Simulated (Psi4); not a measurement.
# Si2H6 (disilane) at SVWN5/aug-cc-pVDZ

What is the energy change on altering one bond length of Si2H6 (disilane) at SVWN5/aug-cc-pVDZ? 

The results are computed with Psi4 1.11.

## (1) Starting point

Si2H6: 8 atoms, total charge 0, spin state singlet. SMILES: `[SiH3][SiH3]`. The coordinates come from a PBE0-D4/def2-TZVP relaxation.

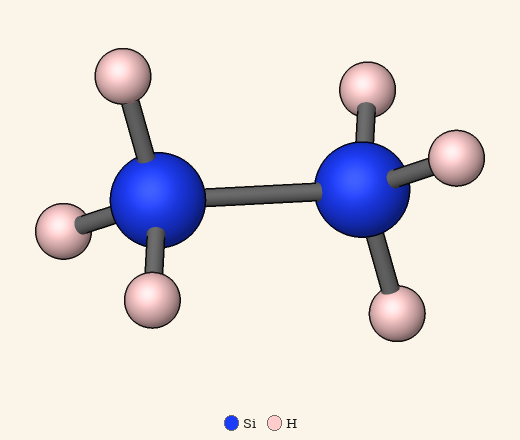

Viewed from a chosen angle; silicon blue, hydrogen pink.

## (2) Energy and forces at SVWN5/aug-cc-pVDZ

The input, calc.dat:

```
memory 1600 mb

molecule {
  0 1
  Si
  Si 1 2.338474
  H 1 1.487642 2 110.27517
  H 1 1.487603 3 108.6533 2 -120.97328
  H 1 1.487604 4 108.65663 3 118.054
  H 2 1.487563 1 110.27548 4 179.84798
  H 2 1.487654 6 108.65434 1 120.97376
  H 2 1.48759 6 108.6583 7 118.05217
  units angstrom
  symmetry c1
  no_reorient
  no_com
}

set basis aug-cc-pVDZ
set reference rks
set puream true
set e_convergence 1e-09
set d_convergence 1e-08
set scf_type pk
set dft_radial_points 99
set dft_spherical_points 590

energy_value, wavefunction = gradient('scf', dft_functional={"name": "SVWN5", "x_functionals": {"LDA_X": {}}, "c_functionals": {"LDA_C_VWN": {}}}, return_wfn=True)
oeprop(wavefunction, 'MAYER_INDICES', 'WIBERG_LOWDIN_INDICES', 'MULLIKEN_CHARGES')
```

The run is started by

```
$ psi4 -i calc.dat -o calc.out -n 1
```

calc.out:

```text
[...]
  Running in c1 symmetry.
[...]
  Nuclear repulsion =   90.773086010149129
[...]
  Multiplicity = 1
[...]
  Nalpha       = 17
  Nbeta        = 17
[...]
    Number of basis functions: 108
[...]
   @RKS iter   1:  -580.03844339325656   -2.69534e-01   3.65978e-03 ADIIS/DIIS
[...]
   @RKS iter   8:  -580.17786541561486   -5.17275e-11   9.36244e-09 DIIS
[...]
    Orbital Energies [Eh]
    ---------------------
    Doubly Occupied:
       1A    -65.126196     2A    -65.126193     3A     -5.026118
       4A     -5.026117     5A     -3.467341     6A     -3.466999
       7A     -3.466999     8A     -3.466960     9A     -3.466960
      10A     -3.466773    11A     -0.520764    12A     -0.461292
      13A     -0.327585    14A     -0.327579    15A     -0.302124
      16A     -0.302118    17A     -0.269624
[...]
  @RKS Final Energy:  -580.17786541561486
   => Energetics <=
    Nuclear Repulsion Energy =             90.7730860101491288
    One-Electron Energy =                -986.4314200673497908
    Two-Electron Energy =                 357.0277378165438904
    DFT Exchange-Correlation Energy =     -41.5472691749580392
    Empirical Dispersion Energy =           0.0000000000000000
    VV10 Nonlocal Energy =                  0.0000000000000000
    Total Energy =                       -580.1778654156148605
[...]
 Multipole Moments:
 ------------------------------------------------------------------------------------
     Multipole            Electronic (a.u.)      Nuclear  (a.u.)        Total (a.u.)
 ------------------------------------------------------------------------------------
 L = 1.  Multiply by 2.5417464519 to convert [e a0] to [Debye]
 Dipole X            :         -0.0001647            0.0001177           -0.0000470
 Dipole Y            :         -0.0001196            0.0000874           -0.0000322
 Dipole Z            :          0.0000187           -0.0000104            0.0000083
 Magnitude           :                                                    0.0000576
[...]
  -Total Gradient:
     Atom            X                  Y                   Z
    ------   -----------------  -----------------  -----------------
       1       -0.000000996951    -0.000014665490    -0.008156393398
       2       -0.000028696986    -0.000005874357     0.008161060880
       3       -0.000001155837    -0.006715716032     0.002353908749
       4       -0.005824931538     0.003367119417     0.002358106521
       5        0.005827315820     0.003362613181     0.002358882277
       6        0.005831130189    -0.003382058811    -0.002363800702
       7       -0.005820116454    -0.003343980072    -0.002350979634
       8        0.000017455829     0.006732570897    -0.002360787868
[...]
  Mulliken Charges: (a.u.)
   Center  Symbol    Alpha    Beta     Spin     Total
       1    SI     7.61885  7.61885  0.00000 -1.23770
       2    SI     7.61887  7.61887  0.00000 -1.23774
       3     H     0.29373  0.29373  0.00000  0.41254
       4     H     0.29371  0.29371  0.00000  0.41258
       5     H     0.29371  0.29371  0.00000  0.41258
       6     H     0.29369  0.29369  0.00000  0.41263
       7     H     0.29374  0.29374  0.00000  0.41252
       8     H     0.29370  0.29370  0.00000  0.41260
   Total alpha = 17.00000, Total beta = 17.00000, Total charge = -0.00000
[...]
```

Run time: 58 s. Hardware: 1 thread of Intel Xeon Platinum 8259CL at 2.50GHz (Skylake/Cascade Lake), shared host; peak memory 0.66 GiB.

## (3) The distorted shape: a single-point energy at SVWN5/aug-cc-pVDZ

The input, calc.dat:

```
memory 1.6 GB

molecule {
  Si
  Si 1 R2
  H 1 R3 2 A3
  H 1 R4 3 A4 2 D4
  H 1 R5 4 A5 3 D5
  H 2 R6 1 A6 4 D6
  H 2 R7 6 A7 1 D7
  H 2 R8 6 A8 7 D8

  R2 = 2.338474
  R3 = 1.487642
  A3 = 110.27517
  R4 = 1.487603
  A4 = 108.6533
  D4 = -120.97328
  R5 = 1.933899
  A5 = 108.65663
  D5 = 118.05401
  R6 = 1.487563
  A6 = 110.27548
  D6 = 179.84798
  R7 = 1.487654
  A7 = 108.65434
  D7 = 120.97376
  R8 = 1.48759
  A8 = 108.6583
  D8 = 118.05217
  symmetry c1
}

set globals {
  basis                aug-cc-pVDZ
  reference            rks
  puream               true
  e_convergence        1e-09
  d_convergence        1e-08
  scf_type             pk
  dft_radial_points    99
  dft_spherical_points 590
}

e_tot, wfn = energy('scf', dft_functional={"name": "SVWN5", "x_functionals": {"LDA_X": {}}, "c_functionals": {"LDA_C_VWN": {}}}, return_wfn=True)
oeprop(wfn, 'MAYER_INDICES', 'QUADRUPOLE', 'MULLIKEN_CHARGES', title='SCF')
```

The run is started by

```
$ psi4 -i calc.dat -o calc.out -n 1
```

calc.out, shortened:

```text
[...]
  Running in c1 symmetry.
[...]
  Nuclear repulsion =   89.313739167235028
[...]
  Multiplicity = 1
[...]
  Nalpha       = 17
  Nbeta        = 17
[...]
    Number of basis functions: 108
[...]
   @RKS iter   1:  -579.99741683327397   -2.99596e-01   3.74019e-03 DIIS/ADIIS
[...]
   @RKS iter  11:  -580.14682516642210   -5.11591e-12   4.26625e-09 DIIS
[...]
  @RKS Final Energy:  -580.14682516642210
   => Energetics <=
    Nuclear Repulsion Energy =             89.3137391672350276
    One-Electron Energy =                -983.3164099329324017
    Two-Electron Energy =                 355.3229846283315965
    DFT Exchange-Correlation Energy =     -41.4671390290562698
    Empirical Dispersion Energy =           0.0000000000000000
    VV10 Nonlocal Energy =                  0.0000000000000000
    Total Energy =                       -580.1468251664221043
[...]
 Multipole Moments:
 ------------------------------------------------------------------------------------
     Multipole            Electronic (a.u.)      Nuclear  (a.u.)        Total (a.u.)
 ------------------------------------------------------------------------------------
 L = 1.  Multiply by 2.5417464519 to convert [e a0] to [Debye]
 Dipole X            :          0.4734521           -0.3063638            0.1670883
 Dipole Y            :          0.2732909           -0.1768539            0.0964370
 Dipole Z            :          0.2450141           -0.1307416            0.1142726
 Magnitude           :                                                    0.2242249
 L = 2.  Multiply by 1.3450342976 to convert [e a0^2] to [Debye ang]
 Quadrupole XX       :        -48.2920582           24.4487877          -23.8432706
 Quadrupole XY       :         -2.2476043            2.0713224           -0.1762819
[...]
  Mulliken Charges: (a.u.)
   Center  Symbol    Alpha    Beta     Spin     Total
       1    SI     7.43683  7.43683  0.00000 -0.87365
       2    SI     7.60072  7.60072  0.00000 -1.20144
       3     H     0.29128  0.29128  0.00000  0.41744
       4     H     0.29127  0.29127  0.00000  0.41746
       5     H     0.49380  0.49380  0.00000  0.01241
       6     H     0.29491  0.29491  0.00000  0.41018
       7     H     0.29629  0.29629  0.00000  0.40742
       8     H     0.29491  0.29491  0.00000  0.41018
   Total alpha = 17.00000, Total beta = 17.00000, Total charge = -0.00000
[...]
```

It took 34 s on 1 thread of Intel Xeon Platinum 8259CL at 2.50GHz (Skylake/Cascade Lake), shared host; peak memory 0.66 GiB.

## (4) Outcome

Level: SVWN5/aug-cc-pVDZ.

| quantity | value |
| --- | --- |
| first shape: total energy | -580.17787 Eh |
| first shape: dipole moment | 0.00 D |
| first shape: HOMO energy | -7.34 eV |
| first shape: LUMO energy | -0.72 eV |
| first shape: HOMO–LUMO gap | 6.61 eV |
| first shape: largest force on an atom | 0.420 eV/Å |
| distorted shape: total energy | -580.14683 Eh |
| distorted shape: dipole moment | 0.57 D |
| distorted shape: HOMO energy | -7.26 eV |
| distorted shape: LUMO energy | -1.82 eV |
| distorted shape: HOMO–LUMO gap | 5.45 eV |
| energy change with the Si1–H5 bond stretched from 1.488 to 1.934 Å | 0.845 eV |

**Reading.** With the Si1–H5 bond stretched from 1.488 to 1.934 Å the energy rises by 0.84 eV (81.5 kJ/mol). The first shape isn't relaxed at this level, so the change isn't measured from a minimum. The largest force (first shape) is 0.42 eV/Å: the shape isn't a stationary point for this species at this level. Mulliken charges (first shape) run from -1.24 on Si2 to +0.41 on H6; in a basis this large or diffuse they mean little.
